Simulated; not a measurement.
Run report: CH8GeSSi, molecular dynamics (part 1 of 4)

CH8GeSSi, computed with RKS PBE/def2-SVP.

It belongs to a series of runs on one base structure; here: dynamics from the highest image of the converged band.

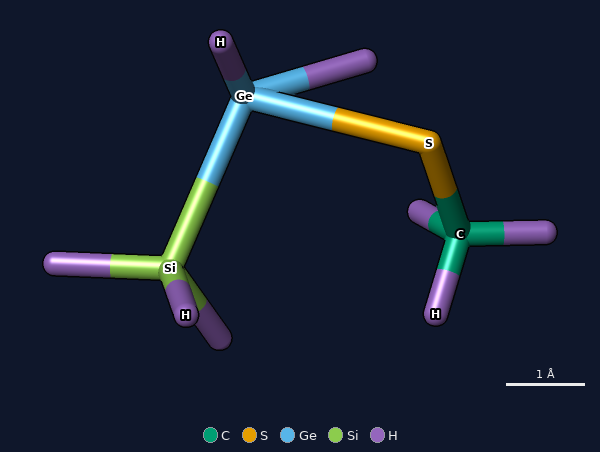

Fig. 1: The input geometry (stick view, seen at a tilt). Sticks mark near contacts. Bond lengths as drawn: C–H 1.11 Å, C–S 1.83 Å, Ge–H 1.57 to 1.67 Å, Ge–S 2.54 Å, Ge–Si 2.42 Å and H–Si 1.51 Å.

### Input
```yaml
crystal:
  periodic: [false, false, false]
  atoms:
    - { symbol: C, position_ang: [-1.463577, 1.318682, -0.286804] }
    - { symbol: S, position_ang: [-0.627721, 1.194514, 1.33509] }
    - { symbol: Ge, position_ang: [0.147783, -1.224558, 1.188335] }
    - { symbol: Si, position_ang: [1.555292, -1.004723, -0.765154] }
    - { symbol: H, position_ang: [-0.746401, 1.625415, -1.072302] }
    - { symbol: H, position_ang: [-2.268459, 2.074144, -0.206903] }
    - { symbol: H, position_ang: [-1.914176, 0.344969, -0.57329] }
    - { symbol: H, position_ang: [-1.254175, -0.411995, 1.57883] }
    - { symbol: H, position_ang: [1.104086, -1.06522, 2.426524] }
    - { symbol: H, position_ang: [2.599077, 0.065603, -0.578906] }
    - { symbol: H, position_ang: [0.70701, -0.654382, -1.959637] }
    - { symbol: H, position_ang: [2.238161, -2.31775, -1.051684] }
basis:
  gaussian: { orbitals: def2-SVP }
hamiltonian:
  xc: pbe
md:
  timestep: 0.5
  n_steps: 200
  ensemble: nve
  temperature: 100.0
  initial_velocities: maxwell_boltzmann
  seed: 6847
```

Run on 2 threads of Intel Xeon (Granite Rapids), 16 GiB of memory available, shared host.

Launched with:
```bash
dft run input.yaml --threads 2 --pin off --max-ram 3072MiB --backend cpu --events-out ev --progress --plain --runs-dir out
```

### Output
```
Engine: dft, x86_64-unknown-linux-gnu
Functional definition: PBE
  parameter kappa = 0.804
  parameter beta = 0.06672455060314922
  exchange = pbe_x(kappa = kappa, mu = beta*pi^2/3)
  correlation = pbe_c(beta = beta)
1374 factors; their error is unknown
mean field evaluation 1: about -76359.0094 eV, gradient 4.7e1 eV
mean field evaluation 2: about -76351.5974 eV, gradient 6.8e1 eV
mean field evaluation 4: about -76364.0682 eV, gradient 9.7e0 eV
mean field evaluation 8: about -76364.4418 eV, gradient 1.2e-1 eV
mean field evaluation 16: about -76364.3480 eV, gradient 2.5e-4 eV
mean field -76364.34801396 eV, -2806.3380278989 hartree, gradient 2.4e-5 eV, S^2 0.000000; 0 other end points of the search recorded, 0 dependent functions left out
the calculation of the forces begins
reference -76364.34805268 eV, -2806.3380293217 hartree; 38, 38 occupied and 84, 84 virtual orbitals, 1374 factors
md step     0: t =     0.00 fs  T =   100.0 K  F+E_penalty+E_count = -76364.34801396 eV  E_kin = 0.129260 eV  conserved = -76364.21875396 eV  (29 SCF iters)
these checks for a lower state are left out or cut short: starts, cluster_reference, orbital_swaps, neighbouring_geometries, increment
1374 factors; their error is unknown
mean field -76364.34583364 eV, -2806.3379477737 hartree, gradient 9.1e-6 eV, S^2 0.000000; 0 other end points of the search recorded, 0 dependent functions left out
the calculation of the forces begins
reference -76364.34587236 eV, -2806.3379491963 hartree; 38, 38 occupied and 84, 84 virtual orbitals, 1374 factors
md step     1: t =     0.50 fs  T =    98.3 K  F+E_penalty+E_count = -76364.34583364 eV  E_kin = 0.127104 eV  conserved = -76364.21872923 eV  (31 SCF iters)
[... from here on the SCF iterations and repeated set-up lines of each step are left out, up to the last step ...]
md step     2: t =     1.00 fs  T =    93.8 K  F+E_penalty+E_count = -76364.33993079 eV  E_kin = 0.121277 eV  conserved = -76364.21865334 eV  (31 SCF iters)
md step     3: t =     1.50 fs  T =    87.4 K  F+E_penalty+E_count = -76364.33150298 eV  E_kin = 0.112955 eV  conserved = -76364.21854846 eV  (31 SCF iters)
md step     4: t =     2.00 fs  T =    80.3 K  F+E_penalty+E_count = -76364.32219871 eV  E_kin = 0.103755 eV  conserved = -76364.21844414 eV  (31 SCF iters)
md step     5: t =     2.50 fs  T =    73.7 K  F+E_penalty+E_count = -76364.31365229 eV  E_kin = 0.095282 eV  conserved = -76364.21837075 eV  (24 SCF iters)
md step     6: t =     3.00 fs  T =    68.6 K  F+E_penalty+E_count = -76364.30701757 eV  E_kin = 0.088671 eV  conserved = -76364.21834682 eV  (24 SCF iters)
md step     7: t =     3.50 fs  T =    65.2 K  F+E_penalty+E_count = -76364.30267851 eV  E_kin = 0.084306 eV  conserved = -76364.21837286 eV  (25 SCF iters)
md step     8: t =     4.00 fs  T =    63.3 K  F+E_penalty+E_count = -76364.30023867 eV  E_kin = 0.081807 eV  conserved = -76364.21843212 eV  (25 SCF iters)
md step     9: t =     4.50 fs  T =    62.1 K  F+E_penalty+E_count = -76364.29877856 eV  E_kin = 0.080281 eV  conserved = -76364.21849801 eV  (25 SCF iters)
md step    10: t =     5.00 fs  T =    60.9 K  F+E_penalty+E_count = -76364.29726221 eV  E_kin = 0.078716 eV  conserved = -76364.21854579 eV  (32 SCF iters)
md step    11: t =     5.50 fs  T =    59.1 K  F+E_penalty+E_count = -76364.29492596 eV  E_kin = 0.076366 eV  conserved = -76364.21856039 eV  (32 SCF iters)
md step    12: t =     6.00 fs  T =    56.5 K  F+E_penalty+E_count = -76364.29151901 eV  E_kin = 0.072979 eV  conserved = -76364.21854005 eV  (32 SCF iters)
md step    13: t =     6.50 fs  T =    53.3 K  F+E_penalty+E_count = -76364.28733993 eV  E_kin = 0.068846 eV  conserved = -76364.21849417 eV  (32 SCF iters)
md step    14: t =     7.00 fs  T =    50.0 K  F+E_penalty+E_count = -76364.28309452 eV  E_kin = 0.064656 eV  conserved = -76364.21843864 eV  (25 SCF iters)
md step    15: t =     7.50 fs  T =    47.4 K  F+E_penalty+E_count = -76364.27964759 eV  E_kin = 0.061258 eV  conserved = -76364.21839002 eV  (25 SCF iters)
md step    16: t =     8.00 fs  T =    45.9 K  F+E_penalty+E_count = -76364.27775670 eV  E_kin = 0.059394 eV  conserved = -76364.21836285 eV  (25 SCF iters)
md step    17: t =     8.50 fs  T =    46.0 K  F+E_penalty+E_count = -76364.27785176 eV  E_kin = 0.059488 eV  conserved = -76364.21836343 eV  (25 SCF iters)
md step    18: t =     9.00 fs  T =    47.6 K  F+E_penalty+E_count = -76364.27991933 eV  E_kin = 0.061527 eV  conserved = -76364.21839230 eV  (24 SCF iters)
md step    19: t =     9.50 fs  T =    50.3 K  F+E_penalty+E_count = -76364.28349977 eV  E_kin = 0.065057 eV  conserved = -76364.21844269 eV  (31 SCF iters)
md step    20: t =    10.00 fs  T =    53.6 K  F+E_penalty+E_count = -76364.28780189 eV  E_kin = 0.069301 eV  conserved = -76364.21850109 eV  (30 SCF iters)
md step    21: t =    10.50 fs  T =    56.8 K  F+E_penalty+E_count = -76364.29191385 eV  E_kin = 0.073363 eV  conserved = -76364.21855100 eV  (31 SCF iters)
md step    22: t =    11.00 fs  T =    59.2 K  F+E_penalty+E_count = -76364.29506336 eV  E_kin = 0.076486 eV  conserved = -76364.21857700 eV  (31 SCF iters)
md step    23: t =    11.50 fs  T =    60.6 K  F+E_penalty+E_count = -76364.29686179 eV  E_kin = 0.078293 eV  conserved = -76364.21856860 eV  (31 SCF iters)
md step    24: t =    12.00 fs  T =    61.1 K  F+E_penalty+E_count = -76364.29745820 eV  E_kin = 0.078932 eV  conserved = -76364.21852623 eV  (31 SCF iters)
md step    25: t =    12.50 fs  T =    61.2 K  F+E_penalty+E_count = -76364.29752937 eV  E_kin = 0.079067 eV  conserved = -76364.21846230 eV  (31 SCF iters)
md step    26: t =    13.00 fs  T =    61.6 K  F+E_penalty+E_count = -76364.29808196 eV  E_kin = 0.079683 eV  conserved = -76364.21839884 eV  (31 SCF iters)
md step    27: t =    13.50 fs  T =    63.2 K  F+E_penalty+E_count = -76364.30010834 eV  E_kin = 0.081748 eV  conserved = -76364.21836007 eV  (31 SCF iters)
md step    28: t =    14.00 fs  T =    66.4 K  F+E_penalty+E_count = -76364.30421162 eV  E_kin = 0.085849 eV  conserved = -76364.21836277 eV  (31 SCF iters)
md step    29: t =    14.50 fs  T =    71.1 K  F+E_penalty+E_count = -76364.31034897 eV  E_kin = 0.091940 eV  conserved = -76364.21840848 eV  (31 SCF iters)
md step    30: t =    15.00 fs  T =    76.8 K  F+E_penalty+E_count = -76364.31780854 eV  E_kin = 0.099326 eV  conserved = -76364.21848247 eV  (31 SCF iters)
md step    31: t =    15.50 fs  T =    82.7 K  F+E_penalty+E_count = -76364.32543864 eV  E_kin = 0.106880 eV  conserved = -76364.21855901 eV  (31 SCF iters)
md step    32: t =    16.00 fs  T =    87.8 K  F+E_penalty+E_count = -76364.33204331 eV  E_kin = 0.113430 eV  conserved = -76364.21861291 eV  (31 SCF iters)
md step    33: t =    16.50 fs  T =    91.4 K  F+E_penalty+E_count = -76364.33678504 eV  E_kin = 0.118159 eV  conserved = -76364.21862597 eV  (31 SCF iters)
md step    34: t =    17.00 fs  T =    93.5 K  F+E_penalty+E_count = -76364.33945999 eV  E_kin = 0.120865 eV  conserved = -76364.21859457 eV  (31 SCF iters)
md step    35: t =    17.50 fs  T =    94.4 K  F+E_penalty+E_count = -76364.34055775 eV  E_kin = 0.122029 eV  conserved = -76364.21852901 eV  (31 SCF iters)
md step    36: t =    18.00 fs  T =    94.9 K  F+E_penalty+E_count = -76364.34111153 eV  E_kin = 0.122664 eV  conserved = -76364.21844800 eV  (31 SCF iters)
md step    37: t =    18.50 fs  T =    96.0 K  F+E_penalty+E_count = -76364.34240653 eV  E_kin = 0.124033 eV  conserved = -76364.21837303 eV  (31 SCF iters)
md step    38: t =    19.00 fs  T =    98.5 K  F+E_penalty+E_count = -76364.34563795 eV  E_kin = 0.127314 eV  conserved = -76364.21832360 eV  (31 SCF iters)
md step    39: t =    19.50 fs  T =   103.1 K  F+E_penalty+E_count = -76364.35160408 eV  E_kin = 0.133292 eV  conserved = -76364.21831241 eV  (30 SCF iters)
md step    40: t =    20.00 fs  T =   110.0 K  F+E_penalty+E_count = -76364.36050280 eV  E_kin = 0.142159 eV  conserved = -76364.21834365 eV  (30 SCF iters)
md step    41: t =    20.50 fs  T =   118.7 K  F+E_penalty+E_count = -76364.37186712 eV  E_kin = 0.153456 eV  conserved = -76364.21841118 eV  (30 SCF iters)
md step    42: t =    21.00 fs  T =   128.5 K  F+E_penalty+E_count = -76364.38465626 eV  E_kin = 0.166155 eV  conserved = -76364.21850096 eV  (30 SCF iters)
md step    43: t =    21.50 fs  T =   138.4 K  F+E_penalty+E_count = -76364.39748350 eV  E_kin = 0.178891 eV  conserved = -76364.21859261 eV  (30 SCF iters)
md step    44: t =    22.00 fs  T =   147.2 K  F+E_penalty+E_count = -76364.40894194 eV  E_kin = 0.190279 eV  conserved = -76364.21866309 eV  (30 SCF iters)
md step    45: t =    22.50 fs  T =   154.2 K  F+E_penalty+E_count = -76364.41796077 eV  E_kin = 0.199267 eV  conserved = -76364.21869416 eV  (30 SCF iters)
md step    46: t =    23.00 fs  T =   158.9 K  F+E_penalty+E_count = -76364.42409513 eV  E_kin = 0.205419 eV  conserved = -76364.21867639 eV  (30 SCF iters)
md step    47: t =    23.50 fs  T =   161.7 K  F+E_penalty+E_count = -76364.42766335 eV  E_kin = 0.209049 eV  conserved = -76364.21861438 eV  (30 SCF iters)
md step    48: t =    24.00 fs  T =   163.3 K  F+E_penalty+E_count = -76364.42966554 eV  E_kin = 0.211139 eV  conserved = -76364.21852631 eV  (30 SCF iters)
md step    49: t =    24.50 fs  T =   164.8 K  F+E_penalty+E_count = -76364.43149208 eV  E_kin = 0.213052 eV  conserved = -76364.21843990 eV  (30 SCF iters)
md step    50: t =    25.00 fs  T =   167.2 K  F+E_penalty+E_count = -76364.43450332 eV  E_kin = 0.216123 eV  conserved = -76364.21838027 eV  (30 SCF iters)
md step    51: t =    25.50 fs  T =   171.2 K  F+E_penalty+E_count = -76364.43963544 eV  E_kin = 0.221273 eV  conserved = -76364.21836252 eV  (30 SCF iters)
md step    52: t =    26.00 fs  T =   177.0 K  F+E_penalty+E_count = -76364.44716907 eV  E_kin = 0.228784 eV  conserved = -76364.21838484 eV  (30 SCF iters)
md step    53: t =    26.50 fs  T =   184.4 K  F+E_penalty+E_count = -76364.45674621 eV  E_kin = 0.238312 eV  conserved = -76364.21843378 eV  (30 SCF iters)
md step    54: t =    27.00 fs  T =   192.7 K  F+E_penalty+E_count = -76364.46759579 eV  E_kin = 0.249109 eV  conserved = -76364.21848712 eV  (30 SCF iters)
md step    55: t =    27.50 fs  T =   201.4 K  F+E_penalty+E_count = -76364.47887214 eV  E_kin = 0.260347 eV  conserved = -76364.21852539 eV  (30 SCF iters)
md step    56: t =    28.00 fs  T =   210.0 K  F+E_penalty+E_count = -76364.48996159 eV  E_kin = 0.271424 eV  conserved = -76364.21853802 eV  (30 SCF iters)
md step    57: t =    28.50 fs  T =   218.3 K  F+E_penalty+E_count = -76364.50066015 eV  E_kin = 0.282136 eV  conserved = -76364.21852423 eV  (30 SCF iters)
md step    58: t =    29.00 fs  T =   226.4 K  F+E_penalty+E_count = -76364.51119135 eV  E_kin = 0.292699 eV  conserved = -76364.21849236 eV  (30 SCF iters)
md step    59: t =    29.50 fs  T =   234.9 K  F+E_penalty+E_count = -76364.52208399 eV  E_kin = 0.303630 eV  conserved = -76364.21845388 eV  (30 SCF iters)
md step    60: t =    30.00 fs  T =   244.1 K  F+E_penalty+E_count = -76364.53397665 eV  E_kin = 0.315554 eV  conserved = -76364.21842283 eV  (29 SCF iters)
md step    61: t =    30.50 fs  T =   254.5 K  F+E_penalty+E_count = -76364.54740275 eV  E_kin = 0.328992 eV  conserved = -76364.21841044 eV  (30 SCF iters)
md step    62: t =    31.00 fs  T =   266.3 K  F+E_penalty+E_count = -76364.56261685 eV  E_kin = 0.344195 eV  conserved = -76364.21842175 eV  (30 SCF iters)
md step    63: t =    31.50 fs  T =   279.3 K  F+E_penalty+E_count = -76364.57950250 eV  E_kin = 0.361047 eV  conserved = -76364.21845594 eV  (30 SCF iters)
md step    64: t =    32.00 fs  T =   293.3 K  F+E_penalty+E_count = -76364.59757912 eV  E_kin = 0.379072 eV  conserved = -76364.21850662 eV  (30 SCF iters)
md step    65: t =    32.50 fs  T =   307.6 K  F+E_penalty+E_count = -76364.61610968 eV  E_kin = 0.397548 eV  conserved = -76364.21856185 eV  (30 SCF iters)
md step    66: t =    33.00 fs  T =   321.6 K  F+E_penalty+E_count = -76364.63429199 eV  E_kin = 0.415685 eV  conserved = -76364.21860679 eV  (29 SCF iters)
md step    67: t =    33.50 fs  T =   334.9 K  F+E_penalty+E_count = -76364.65148771 eV  E_kin = 0.432859 eV  conserved = -76364.21862860 eV  (29 SCF iters)
md step    68: t =    34.00 fs  T =   347.2 K  F+E_penalty+E_count = -76364.66741899 eV  E_kin = 0.448798 eV  conserved = -76364.21862064 eV  (29 SCF iters)
md step    69: t =    34.50 fs  T =   358.7 K  F+E_penalty+E_count = -76364.68226015 eV  E_kin = 0.463672 eV  conserved = -76364.21858774 eV  (29 SCF iters)
md step    70: t =    35.00 fs  T =   369.8 K  F+E_penalty+E_count = -76364.69656245 eV  E_kin = 0.478018 eV  conserved = -76364.21854437 eV  (29 SCF iters)
md step    71: t =    35.50 fs  T =   381.0 K  F+E_penalty+E_count = -76364.71101698 eV  E_kin = 0.492505 eV  conserved = -76364.21851204 eV  (30 SCF iters)
md step    72: t =    36.00 fs  T =   392.7 K  F+E_penalty+E_count = -76364.72611985 eV  E_kin = 0.507610 eV  conserved = -76364.21851022 eV  (28 SCF iters)
md step    73: t =    36.50 fs  T =   404.9 K  F+E_penalty+E_count = -76364.74187201 eV  E_kin = 0.523324 eV  conserved = -76364.21854805 eV  (28 SCF iters)
md step    74: t =    37.00 fs  T =   417.0 K  F+E_penalty+E_count = -76364.75764507 eV  E_kin = 0.539026 eV  conserved = -76364.21861898 eV  (28 SCF iters)
md step    75: t =    37.50 fs  T =   428.3 K  F+E_penalty+E_count = -76364.77228502 eV  E_kin = 0.553582 eV  conserved = -76364.21870330 eV  (28 SCF iters)
md step    76: t =    38.00 fs  T =   437.6 K  F+E_penalty+E_count = -76364.78441915 eV  E_kin = 0.565642 eV  conserved = -76364.21877698 eV  (29 SCF iters)
md step    77: t =    38.50 fs  T =   444.1 K  F+E_penalty+E_count = -76364.79284136 eV  E_kin = 0.574021 eV  conserved = -76364.21882073 eV  (29 SCF iters)
md step    78: t =    39.00 fs  T =   447.2 K  F+E_penalty+E_count = -76364.79682926 eV  E_kin = 0.578004 eV  conserved = -76364.21882572 eV  (29 SCF iters)
md step    79: t =    39.50 fs  T =   446.8 K  F+E_penalty+E_count = -76364.79629233 eV  E_kin = 0.577496 eV  conserved = -76364.21879598 eV  (29 SCF iters)
md step    80: t =    40.00 fs  T =   443.3 K  F+E_penalty+E_count = -76364.79172631 eV  E_kin = 0.572982 eV  conserved = -76364.21874400 eV  (29 SCF iters)
md step    81: t =    40.50 fs  T =   437.4 K  F+E_penalty+E_count = -76364.78402555 eV  E_kin = 0.565341 eV  conserved = -76364.21868490 eV  (29 SCF iters)
md step    82: t =    41.00 fs  T =   429.8 K  F+E_penalty+E_count = -76364.77423624 eV  E_kin = 0.555602 eV  conserved = -76364.21863415 eV  (28 SCF iters)
md step    83: t =    41.50 fs  T =   421.4 K  F+E_penalty+E_count = -76364.76331420 eV  E_kin = 0.544713 eV  conserved = -76364.21860161 eV  (29 SCF iters)
md step    84: t =    42.00 fs  T =   412.6 K  F+E_penalty+E_count = -76364.75194651 eV  E_kin = 0.533354 eV  conserved = -76364.21859243 eV  (30 SCF iters)
md step    85: t =    42.50 fs  T =   403.7 K  F+E_penalty+E_count = -76364.74045442 eV  E_kin = 0.521849 eV  conserved = -76364.21860554 eV  (29 SCF iters)
md step    86: t =    43.00 fs  T =   394.7 K  F+E_penalty+E_count = -76364.72879488 eV  E_kin = 0.510159 eV  conserved = -76364.21863552 eV  (29 SCF iters)
md step    87: t =    43.50 fs  T =   385.3 K  F+E_penalty+E_count = -76364.71665205 eV  E_kin = 0.497982 eV  conserved = -76364.21867035 eV  (29 SCF iters)
md step    88: t =    44.00 fs  T =   375.2 K  F+E_penalty+E_count = -76364.70361598 eV  E_kin = 0.484920 eV  conserved = -76364.21869610 eV  (30 SCF iters)
md step    89: t =    44.50 fs  T =   364.2 K  F+E_penalty+E_count = -76364.68940340 eV  E_kin = 0.470704 eV  conserved = -76364.21869893 eV  (30 SCF iters)
md step    90: t =    45.00 fs  T =   352.3 K  F+E_penalty+E_count = -76364.67406651 eV  E_kin = 0.455395 eV  conserved = -76364.21867117 eV  (29 SCF iters)
md step    91: t =    45.50 fs  T =   340.0 K  F+E_penalty+E_count = -76364.65810585 eV  E_kin = 0.439490 eV  conserved = -76364.21861557 eV  (29 SCF iters)
md step    92: t =    46.00 fs  T =   327.9 K  F+E_penalty+E_count = -76364.64242073 eV  E_kin = 0.423874 eV  conserved = -76364.21854700 eV  (29 SCF iters)
md step    93: t =    46.50 fs  T =   316.9 K  F+E_penalty+E_count = -76364.62807441 eV  E_kin = 0.409586 eV  conserved = -76364.21848816 eV  (30 SCF iters)
md step    94: t =    47.00 fs  T =   307.5 K  F+E_penalty+E_count = -76364.61593357 eV  E_kin = 0.397471 eV  conserved = -76364.21846301 eV  (30 SCF iters)
md step    95: t =    47.50 fs  T =   300.0 K  F+E_penalty+E_count = -76364.60630545 eV  E_kin = 0.387819 eV  conserved = -76364.21848614 eV  (28 SCF iters)
md step    96: t =    48.00 fs  T =   294.1 K  F+E_penalty+E_count = -76364.59872825 eV  E_kin = 0.380175 eV  conserved = -76364.21855311 eV  (30 SCF iters)
md step    97: t =    48.50 fs  T =   288.9 K  F+E_penalty+E_count = -76364.59203169 eV  E_kin = 0.373388 eV  conserved = -76364.21864411 eV  (30 SCF iters)
md step    98: t =    49.00 fs  T =   283.1 K  F+E_penalty+E_count = -76364.58465796 eV  E_kin = 0.365930 eV  conserved = -76364.21872821 eV  (29 SCF iters)
md step    99: t =    49.50 fs  T =   275.7 K  F+E_penalty+E_count = -76364.57514483 eV  E_kin = 0.356370 eV  conserved = -76364.21877529 eV  (30 SCF iters)
md step   100: t =    50.00 fs  T =   266.0 K  F+E_penalty+E_count = -76364.56259699 eV  E_kin = 0.343830 eV  conserved = -76364.21876734 eV  (30 SCF iters)
md step   101: t =    50.50 fs  T =   254.0 K  F+E_penalty+E_count = -76364.54698528 eV  E_kin = 0.328284 eV  conserved = -76364.21870154 eV  (29 SCF iters)
md step   102: t =    51.00 fs  T =   240.3 K  F+E_penalty+E_count = -76364.52919425 eV  E_kin = 0.310602 eV  conserved = -76364.21859224 eV  (29 SCF iters)
md step   103: t =    51.50 fs  T =   226.2 K  F+E_penalty+E_count = -76364.51080859 eV  E_kin = 0.292343 eV  conserved = -76364.21846537 eV  (30 SCF iters)
md step   104: t =    52.00 fs  T =   213.0 K  F+E_penalty+E_count = -76364.49371072 eV  E_kin = 0.275359 eV  conserved = -76364.21835200 eV  (30 SCF iters)
md step   105: t =    52.50 fs  T =   202.2 K  F+E_penalty+E_count = -76364.47959635 eV  E_kin = 0.261316 eV  conserved = -76364.21828027 eV  (30 SCF iters)
```

Cost: the PBE/def2-SVP dynamics run behind this (12 atoms in its input) took 4.3 min (wall time) on 2 threads of Intel Xeon 6975P-C (Granite Rapids). The machine was shared, and the program was a development build.
